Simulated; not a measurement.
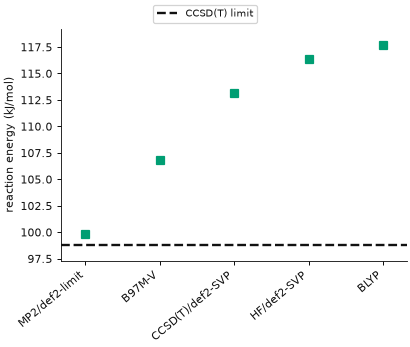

Electronic reaction energy of C₂H₇GeN (C[CH2][Ge][NH2]) [singlet] + C₂H₆ (CC) → C₄H₁₀Ge (C[CH2][Ge][CH2]C) [singlet] + NH₃ (N) (SMILES in brackets) at several levels (functionals in def2-TZVPP unless a basis is named), isolated molecules at PBE0-D4 triple-zeta geometries, minima by their frequencies, no zero-point or thermal terms. The line is frozen-core CCSD(T) at the basis limit (MP2 extrapolated from triple and quadruple zeta, plus CCSD(T) less MP2 in a smaller set). No dispersion term is added to BLYP. The distance of CCSD(T)/def2-SVP and HF/def2-SVP to the limit includes basis error.

What do zero-point energy and temperature add?

Zero-point change −5.1 kJ/mol; at 298.15 K and 1 bar the CCSD(T) limit plus thermal terms gives an enthalpy of reaction of 96.8 and a free energy of 96.0 kJ/mol (harmonic PBE0-D4 modes, ideal gas).

Give the values.

```csv
level,kJ/mol,less CCSD(T) limit
MP2/def2-limit,99.8,1.0
B97M-V,106.8,8.0
CCSD(T)/def2-SVP,113.2,14.4
HF/def2-SVP,116.3,17.5
BLYP,117.7,18.9
CCSD(T) limit,98.8,0.0
```

Caveats: no scalar relativity up to krypton; outer-core shells are correlated without core-valence functions, which makes the correlated values less sure; one conformer of each flexible molecule.
